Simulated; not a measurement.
# Run report: SiC$_{2}$, single-point calculation

The run: single-point calculation of SiC$_{2}$ (6 atoms in the cell). Method and program: DFT, b3-lyp, plane waves, PAW.

The structure was made by a generator, so it may or may not be a known phase.

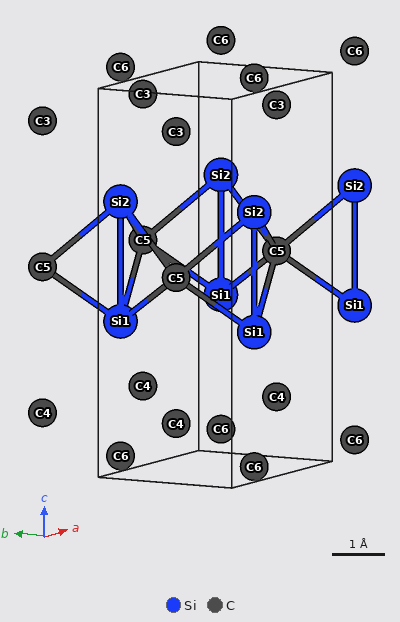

Fig. 1: The structure as given in the input (ball-and-stick view of the cell of the calculation, repeated 2 × 2 × 1, seen at an oblique angle; atoms are numbered from 1 in the order of the input). An atom can appear more than once, as a periodic image.

**Input**
```yaml
crystal:
  lattice:
    - [2.7048050517, 0.0, 0.0]
    - [-1.3524025258, 2.342429887, 0.0]
    - [0.0, 0.0, 7.8636771958]
  atoms:
    - { symbol: Si, position: [0.6666666667, 0.3333333333, 0.3459335612] }
    - { symbol: Si, position: [0.6666666667, 0.3333333333, 0.6540664388] }
    - { symbol: C, position: [0.3333333333, 0.6666666667, 0.8754918441] }
    - { symbol: C, position: [0.3333333333, 0.6666666667, 0.1245081559] }
    - { symbol: C, position: [0.3333333333, 0.6666666667, 0.5] }
    - { symbol: C, position: [0.6666666667, 0.3333333333, 0.0] }
basis:
  ecutwfc: 420
kpoints:
  mp_grid: { grid: [18, 18, 6] }
hamiltonian:
  xc: b3-lyp
scf:
  occupations: { method: gaussian, width: 0.1 }
  max_iter: 60
output:
  forces: true
  eigenvalues: true
  stress: true
```

Run as:
```bash
dft run input.yaml --threads 1 --pin off --max-ram 2560MiB --backend cpu --events-out ev --progress --plain --runs-dir out
```

**What the program printed**
```
Error: YAML parse error: error: line 18 column 7: hamiltonian.xc: unknown variant `b3-lyp`, expected one of `lda`, `lda-pw`, `pw92`, `pbe`, `pbesol`, `rpbe`, `revpbe`, `blyp`, `pbe0`, `revpbe0`, `b3lyp`, `b3lyp5`, `hse06`, `wpbeh`, `hiss`, `lc_wpbe`, `cam_b3lyp`, `hf`, `r2scan`, `r2scanh`, `r2scan0`, `r2scan50`
  --> <input>:18:7
   |
16 |   mp_grid: { grid: [18, 18, 6] }
17 | hamiltonian:
18 |   xc: b3-lyp
   |       ^ hamiltonian.xc: unknown variant `b3-lyp`, expected one of `lda`, `lda-pw`, `pw92`, `pbe`, `pbesol`, `rpbe`, `revpbe`, `blyp`, `pbe0`, `revpbe0`, `b3lyp`, `b3lyp5`, `hse06`, `wpbeh`, `hiss`, `lc_wpbe`, `cam_b3lyp`, `hf`, `r2scan`, `r2scanh`, `r2scan0`, `r2scan50`
19 | scf:
20 |   occupations: { method: gaussian, width: 0.1 }
   |
```

**What the run reported**

| quantity | value |
| --- | --- |
| outcome | refused by the program |
| space group (tolerance 0.01 Å) | P-6m2 (187) |
| hardware | 1 thread of Intel Xeon @ 2.50GHz (Skylake/Cascade Lake), 189 GiB of memory available, shared host |

A setting was made wrong on purpose: an unknown functional (`hamiltonian.xc`). The program refused the input: “YAML parse error: error: line 18 column 7: hamiltonian.xc: unknown variant `b3-lyp`, expected one of `lda`, `lda-pw`, `pw92`, `pbe`, `pbesol`, `rpbe`, `revpbe`, `blyp`, `pbe0`, `revpbe0`, `b3lyp`, `b3lyp5`, `hse06`, `wpbeh`, `hiss`, `lc_wpbe`, `cam_b3lyp`, `hf`, `r2scan`, `r2scanh`, `r2scan0`, `r2scan50` …”

Run time: the run behind this (6 atoms in its input) lasted 0.07 s of wall time on one thread of Intel Xeon at 2.5 GHz (Skylake/Cascade Lake). The machine was shared, and the program was a development build.
